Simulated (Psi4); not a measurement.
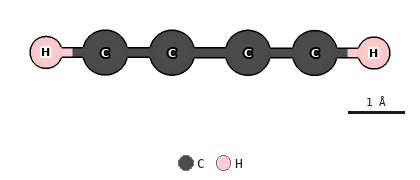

**Figure 1.** The input geometry (ball-and-stick view, seen on its broad side). Bond lengths as drawn: C–C 1.20 to 1.36 Å and C–H 1.06 Å.

Single-point calculation of C$_{4}$H$_{2}$

- system: C$_{4}$H$_{2}$, multiplicity 3
- method: PBE0/aug-cc-pVDZ, UKS (Psi4 1.11)

The geometry is that of the parent species in another charge or spin state. The geometry comes from this level: PBE0-D4/def2-TZVP.

Input file (input.dat)
```
memory 2200 MB

molecule molecule1 {
  0 3
  C      1.419140    -1.102190     0.574700
  C      0.512970    -0.398530     0.207720
  C     -0.513080     0.398350    -0.207780
  C     -1.419150     1.102170    -0.574710
  H      2.219890    -1.723930     0.898960
  H     -2.219770     1.724120    -0.898890
  units angstrom
  symmetry c1
  no_reorient
  no_com
}

set basis aug-cc-pVDZ
set reference uks
set puream true
set e_convergence 1e-09
set d_convergence 1e-08
set scf_type pk
set dft_radial_points 99
set dft_spherical_points 590
set maxiter 100

result = energy('pbe0')
print_variables()
```

Launched with:
```bash
psi4 -n 1 input.dat output.dat
```

Output
```
Psi4 1.11 release

   => Loading Basis Set <=

    Name: AUG-CC-PVDZ
    Role: ORBITAL
    Keyword: BASIS

         ---------------------------------------------------------
                                   SCF
                              UKS Reference
                        1 Threads,   2098 MiB Core
         ---------------------------------------------------------

  ==> Geometry <==

    Molecular point group: c1
    Full point group: C1

    Geometry (in Angstrom), charge = 0, multiplicity = 3:

       Center              X                  Y                   Z               Mass
    ------------   -----------------  -----------------  -----------------  -----------------
         C            1.419140000000    -1.102190000000     0.574700000000    12.000000000000
         C            0.512970000000    -0.398530000000     0.207720000000    12.000000000000
         C           -0.513080000000     0.398350000000    -0.207780000000    12.000000000000
         C           -1.419150000000     1.102170000000    -0.574710000000    12.000000000000
         H            2.219890000000    -1.723930000000     0.898960000000     1.007825032230
         H           -2.219770000000     1.724120000000    -0.898890000000     1.007825032230

  Running in c1 symmetry.

  Rotational constants: A = 52345076.23766  B =      0.14770  C =      0.14770 [cm^-1]
  Rotational constants: A = 1569265906948.56274  B =   4428.01170  C =   4428.01169 [MHz]
  Nuclear repulsion =   77.394978153830465

  Charge       = 0
  Multiplicity = 3
  Electrons    = 26
  Nalpha       = 14
  Nbeta        = 12

  ==> Algorithm <==

  SCF Algorithm Type is PK.
  DIIS enabled.
  MOM disabled.
  Fractional occupation disabled.
  Guess Type is SAD.
  Energy threshold   = 1.00e-09
  Density threshold  = 1.00e-08
  Integral threshold = 1.00e-12

  ==> Primary Basis <==

  Basis Set: AUG-CC-PVDZ
    Blend: AUG-CC-PVDZ
    Number of shells: 46
    Number of basis functions: 110
    Number of Cartesian functions: 118
    Spherical Harmonics?: true
    Max angular momentum: 2

  ==> DFT Potential <==

   => LibXC <=

    Version 7.1.2

   => Composite Functional: PBE0 <=

    PBE0 Hyb-GGA Exchange-Correlation Functional

    Deriv               =              1
    GGA                 =           TRUE
    Meta                =          FALSE

    Exchange Hybrid     =           TRUE
    MP2 Hybrid          =          FALSE

   => Exchange Functionals <=

    0.7500   Perdew, Burke & Ernzerhof

   => Exact (HF) Exchange <=

    0.2500               HF

   => Correlation Functionals <=

    1.0000   Perdew, Burke & Ernzerhof

   => LibXC Density Thresholds  <==

    XC_HYB_GGA_XC_PBEH:  1.00E-15

   => Molecular Quadrature <=

    Radial Scheme          =       TREUTLER
    Pruning Scheme         =           NONE
    Nuclear Scheme         =       TREUTLER

    Blocking Scheme        =         OCTREE
    BS radius alpha        =              1
    Pruning alpha          =              1
    Radial Points          =             99
    Spherical Points       =            590
    Total Points           =         339037
    Total Blocks           =           2514
    Max Points             =            256
    Max Functions          =            110
    Weights Tolerance      =       1.00E-15

  ==> Integral Setup <==

  Using in-core PK algorithm.
   Calculation information:
      Number of atoms:                   6
      Number of AO shells:              46
      Number of primitives:            114
      Number of atomic orbitals:       118
      Number of basis functions:       110

      Integral cutoff                 1.00e-12
      Number of threads:                 1

  Performing in-core PK
  Using 37277130 doubles for integral storage.
  We computed 574786 shell quartets total.
  Whereas there are 584821 unique shell quartets.

  ==> DiskJK: Disk-Based J/K Matrices <==

    J tasked:                  Yes
    K tasked:                  Yes
    wK tasked:                  No
    Memory [MiB]:             1117
    Schwarz Cutoff:          1E-12

  Cached 33.3% of DFT collocation blocks in 0.329 [GiB].

  Minimum eigenvalue in the overlap matrix is 1.0846125558E-05.
  Reciprocal condition number of the overlap matrix is 1.4028612500E-06.
    Using symmetric orthogonalization.

  ==> Pre-Iterations <==

  SCF Guess: Superposition of Atomic Densities via on-the-fly atomic UHF (no occupation information).

   -------------------------
    Irrep   Nso     Nmo
   -------------------------
     A        110     110
   -------------------------
    Total     110     110
   -------------------------

  ==> Iterations <==

                        Total Energy        Delta E     RMS |[F,P]|

   @UKS iter SAD:  -152.39413567532202   -1.52394e+02   0.00000e+00
   @UKS iter   1:  -152.90459455291546   -5.10459e-01   5.35062e-03 ADIIS/DIIS
   @UKS iter   2:  -152.92911150412829   -2.45170e-02   5.09044e-03 ADIIS/DIIS
   @UKS iter   3:  -153.12536091388918   -1.96249e-01   1.38695e-03 ADIIS/DIIS
   @UKS iter   4:  -153.13869898860403   -1.33381e-02   3.72034e-04 ADIIS/DIIS
   @UKS iter   5:  -153.14237417793422   -3.67519e-03   1.38445e-04 ADIIS/DIIS
   @UKS iter   6:  -153.14538727257667   -3.01309e-03   1.28368e-04 ADIIS/DIIS
   @UKS iter   7:  -153.14943802682791   -4.05075e-03   8.32241e-05 DIIS
   @UKS iter   8:  -153.15091985668789   -1.48183e-03   3.39843e-05 DIIS
   @UKS iter   9:  -153.15110058998391   -1.80733e-04   3.46882e-05 DIIS
   @UKS iter  10:  -153.15110703916190   -6.44918e-06   1.30464e-05 DIIS
   @UKS iter  11:  -153.15111290639132   -5.86723e-06   5.28798e-06 DIIS
   @UKS iter  12:  -153.15111361395995   -7.07569e-07   1.68600e-06 DIIS
   @UKS iter  13:  -153.15111371331790   -9.93579e-08   4.07808e-07 DIIS
   @UKS iter  14:  -153.15111371880661   -5.48872e-09   2.74098e-07 DIIS
   @UKS iter  15:  -153.15111371947336   -6.66745e-10   2.93714e-08 DIIS
   @UKS iter  16:  -153.15111371949388   -2.05205e-11   9.93381e-09 DIIS
  Energy and wave function converged.

  ==> Post-Iterations <==

   Electrons on quadrature grid:
      Nalpha   =   14.0000001070 ; deviation = 1.070e-07
      Nbeta    =   12.0000001615 ; deviation = 1.615e-07
      Ntotal   =   26.0000002685 ; deviation = 2.685e-07

   @Spin Contamination Metric:   8.114274319E-03
   @S^2 Expected:                2.000000000E+00
   @S^2 Observed:                2.008114274E+00
   @S   Expected:                1.000000000E+00
   @S   Observed:                1.000000000E+00

    Orbital Energies [Eh]
    ---------------------

    Alpha Occupied:

       1A    -10.280835     2A    -10.280174     3A    -10.272160
       4A    -10.272150     5A     -0.860338     6A     -0.812655
       7A     -0.667647     8A     -0.567454     9A     -0.542352
      10A     -0.418653    11A     -0.388359    12A     -0.338171
      13A     -0.300171    14A     -0.132955

    Alpha Virtual:

      15A     -0.041739    16A      0.001924    17A      0.008106
      18A      0.041199    19A      0.053025    20A      0.055816
      21A      0.062561    22A      0.062880    23A      0.077419
      24A      0.087721    25A      0.110914    26A      0.131542
      27A      0.132120    28A      0.138187    29A      0.153377
      30A      0.161203    31A      0.186797    32A      0.190402
      33A      0.190503    34A      0.196369    35A      0.209758
      36A      0.258184    37A      0.263821    38A      0.264433
      39A      0.280951    40A      0.333750    41A      0.334383
      42A      0.340273    43A      0.345725    44A      0.348578
      45A      0.364488    46A      0.376166    47A      0.427429
      48A      0.467879    49A      0.468789    50A      0.502493
      51A      0.515229    52A      0.537942    53A      0.596390
      54A      0.607801    55A      0.614037    56A      0.623479
      57A      0.636433    58A      0.664322    59A      0.664721
      60A      0.666128    61A      0.670627    62A      0.680097
      63A      0.680983    64A      0.690017    65A      0.691650
      66A      0.722922    67A      0.740661    68A      0.769672
      69A      0.983886    70A      1.031033    71A      1.040959
      72A      1.115085    73A      1.127207    74A      1.139214
      75A      1.150349    76A      1.244398    77A      1.244936
      78A      1.347046    79A      1.348126    80A      1.366436
      81A      1.381110    82A      1.393173    83A      1.412030
      84A      1.452111    85A      1.462512    86A      1.528834
      87A      1.559569    88A      1.560873    89A      1.630342
      90A      1.638245    91A      1.642503    92A      1.738042
      93A      1.738851    94A      1.793354    95A      1.805165
      96A      2.054697    97A      2.131939    98A      2.143423
      99A      2.180933   100A      2.253002   101A      2.266030
     102A      2.328290   103A      2.337348   104A      2.375824
     105A      2.802479   106A      2.817086   107A      3.082808
     108A      3.607444   109A      3.749286   110A      3.959086

    Beta Occupied:

       1A    -10.277641     2A    -10.276968     3A    -10.259733
       4A    -10.259713     5A     -0.832603     6A     -0.777853
       7A     -0.641831     8A     -0.551467     9A     -0.531246
      10A     -0.381144    11A     -0.340839    12A     -0.285946

    Beta Virtual:

      13A     -0.183493    14A     -0.028909    15A      0.003426
      16A      0.008223    17A      0.015265    18A      0.046169
      19A      0.066621    20A      0.067339    21A      0.074307
      22A      0.075846    23A      0.084544    24A      0.094582
      25A      0.117415    26A      0.141463    27A      0.146615
      28A      0.160196    29A      0.168730    30A      0.190442
      31A      0.193056    32A      0.199951    33A      0.201384
      34A      0.202936    35A      0.224857    36A      0.268473
      37A      0.275884    38A      0.277139    39A      0.288164
      40A      0.350796    41A      0.352215    42A      0.353403
      43A      0.354734    44A      0.356913    45A      0.380074
      46A      0.390865    47A      0.438975    48A      0.484210
      49A      0.485018    50A      0.512825    51A      0.522954
      52A      0.543857    53A      0.610886    54A      0.621692
      55A      0.622730    56A      0.641408    57A      0.651945
      58A      0.673317    59A      0.673736    60A      0.685500
      61A      0.687876    62A      0.693395    63A      0.701177
      64A      0.702334    65A      0.706674    66A      0.748286
      67A      0.765834    68A      0.779110    69A      0.994738
      70A      1.045060    71A      1.055945    72A      1.130310
      73A      1.140325    74A      1.154240    75A      1.165277
      76A      1.269879    77A      1.270947    78A      1.385690
      79A      1.386871    80A      1.388178    81A      1.399867
      82A      1.404631    83A      1.423154    84A      1.464303
      85A      1.473723    86A      1.535160    87A      1.599413
      88A      1.601813    89A      1.639037    90A      1.646793
      91A      1.649811    92A      1.764865    93A      1.766310
      94A      1.807527    95A      1.819865    96A      2.065811
      97A      2.145045    98A      2.156106    99A      2.202070
     100A      2.269716   101A      2.283343   102A      2.338682
     103A      2.345738   104A      2.392624   105A      2.822018
     106A      2.837598   107A      3.096142   108A      3.619063
     109A      3.765748   110A      3.975929

    Final Occupation by Irrep:
              A
    DOCC [    12 ]
    SOCC [     2 ]
    NA   [    14 ]
    NB   [    12 ]

  @UKS Final Energy:  -153.15111371949388

   => Energetics <=

    Nuclear Repulsion Energy =             77.3949781538304649
    One-Electron Energy =                -357.5217489853936286
    Two-Electron Energy =                 143.7743417307609946
    DFT Exchange-Correlation Energy =     -16.7986846186917376
    Empirical Dispersion Energy =           0.0000000000000000
    VV10 Nonlocal Energy =                  0.0000000000000000
    Total Energy =                       -153.1511137194938783

  UHF NO Occupations:
  HONO-2 :   12  A 1.9988801
  HONO-1 :   13  A 1.0000000
  HONO-0 :   14  A 1.0000000
  LUNO+0 :   15  A 0.0011199
  LUNO+1 :   16  A 0.0009631
  LUNO+2 :   17  A 0.0009480
  LUNO+3 :   18  A 0.0004856

Computation Completed

Properties will be evaluated at   0.000000,   0.000000,   0.000000 [a0]

Properties computed using the SCF density matrix

 Multipole Moments:

 ------------------------------------------------------------------------------------
     Multipole            Electronic (a.u.)      Nuclear  (a.u.)        Total (a.u.)
 ------------------------------------------------------------------------------------

 L = 1.  Multiply by 2.5417464519 to convert [e a0] to [Debye]
 Dipole X            :          0.0011877           -0.0011338            0.0000539
 Dipole Y            :          0.0020025           -0.0019086            0.0000939
 Dipole Z            :          0.0007037           -0.0006614            0.0000423
 Magnitude           :                                                    0.0001162

 ------------------------------------------------------------------------------------

	total time  =         26 seconds =       0.43 minutes

  Variable Map:
  ----------------------------------------------------------------------------
  "CURRENT ENERGY"              =>    -153.151113719494
  "CURRENT REFERENCE ENERGY"    =>    -153.151113719494
  "DD SOLVATION ENERGY"         =>       0.000000000000
  "DFT FUNCTIONAL TOTAL ENERGY" =>    -153.151113719494
  "DFT TOTAL ENERGY"            =>    -153.151113719494
  "DFT VV10 ENERGY"             =>       0.000000000000
  "DFT XC ENERGY"               =>     -16.798684618692
  "GRID ELECTRONS ALPHA"        =>      14.000000107029
  "GRID ELECTRONS BETA"         =>      12.000000161473
  "GRID ELECTRONS TOTAL"        =>      26.000000268502
  "NUCLEAR REPULSION ENERGY"    =>      77.394978153830
  "ONE-ELECTRON ENERGY"         =>    -357.521748985394
  "PCM POLARIZATION ENERGY"     =>       0.000000000000
  "PE ENERGY"                   =>       0.000000000000
  "SCF ITERATION ENERGY"        =>    -153.151113719494
  "SCF ITERATIONS"              =>      16.000000000000
  "SCF TOTAL ENERGY"            =>    -153.151113719494
  "TWO-ELECTRON ENERGY"         =>     143.774341730761
  "XC GRID RADIAL POINTS"       =>      99.000000000000
  "XC GRID SPHERICAL POINTS"    =>     590.000000000000
  "XC GRID TOTAL POINTS"        =>  339037.000000000000

  Array Variable Map:
  ----------------------------------------------------------------------------
  "CURRENT DIPOLE"              =>       0.000053855716 ... 0.000042252853 1 by 3
  "SCF DIPOLE"                  =>       0.000053855716 ... 0.000042252853 1 by 3
  "SCF TOTAL ENERGIES"          =>    -152.394135675322 ... -153.151113719494 1 by 17

    Psi4 run time: 0:00:26.01
```

Summary

```csv
quantity,value
outcome,converged
total energy,−153.151114 hartree
basis functions,110
⟨S²⟩,2.008
dipole moment,0.00 D
hardware,"1 thread of Intel Xeon (Granite Rapids), 32 GiB of memory available, shared host"
wall time,27 s
peak memory,0.85 GiB
```
